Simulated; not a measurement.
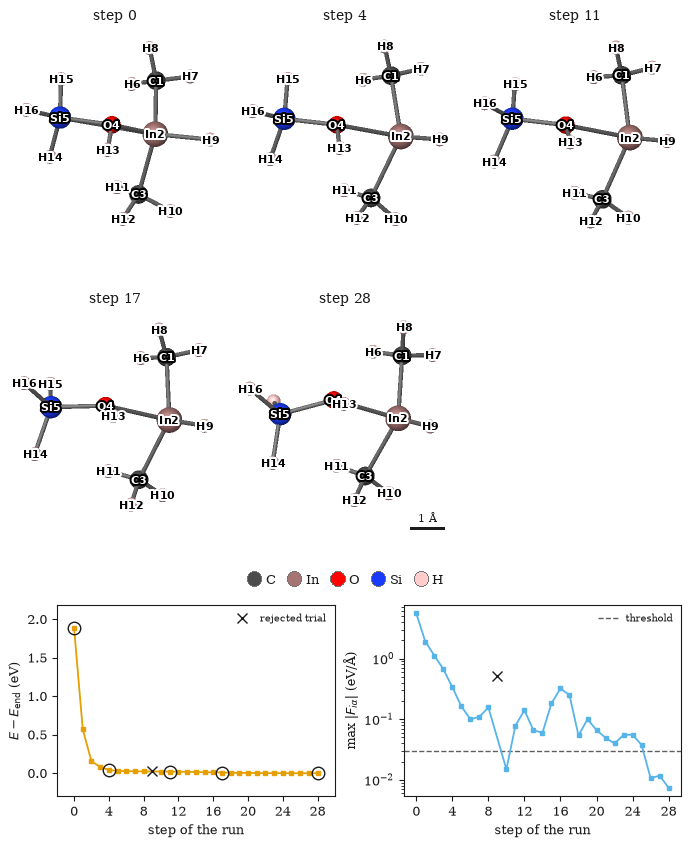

Frames of a relaxation of C₂H₁₁InOSi (coarse preliminary run), marked on the history of the run. The picture is a ball-and-stick view, seen from a free direction.

The start comes from a force field.

Method: RKS PBE-D4/def2-SVP. Settings: force threshold 0.03 eV/Å; at most 200 steps.

### What happens along the run?

The energy falls by 1.887 eV in 27 accepted moves (28 points after the start). Largest force component: 5.5 eV/Å at the start, 0.0074 eV/Å at the end. The line search rejected the trial step at point 9 of the run, counted from 0. The forces were under the threshold at step 10 (counted from 0), but the run went on from there. The atom that moves furthest after the best rigid fit is H15 (1.36 Å). Largest moves by element: H 1.36 Å, C 0.54 Å, Si 0.53 Å, In 0.50 Å, O 0.47 Å. Near-neighbour distances that change, for instance: In2–Si5 2.984 → 3.720 Å, In2–O4 1.962 → 2.473 Å, In2–H9 1.847 → 1.769 Å, Si5–H14 1.426 → 1.502 Å. Among the angles between lasting bonds that change: In2–O4–Si5 105.8° → 124.5°, O4–In2–H9 107.3° → 89.0°, C3–In2–O4 109.3° → 93.8°. The run took 65 s on 4 threads of Arm Neoverse V2 (shared host). From step 0 to 4: In2 moves most (0.55 Å), energy −1.846 eV. From step 4 to 11: H14 moves most (0.33 Å), energy −0.020 eV. From step 11 to 17: H15 moves most (0.57 Å), energy −0.012 eV. From step 17 to 28: H15 moves most (0.55 Å), energy −0.009 eV.
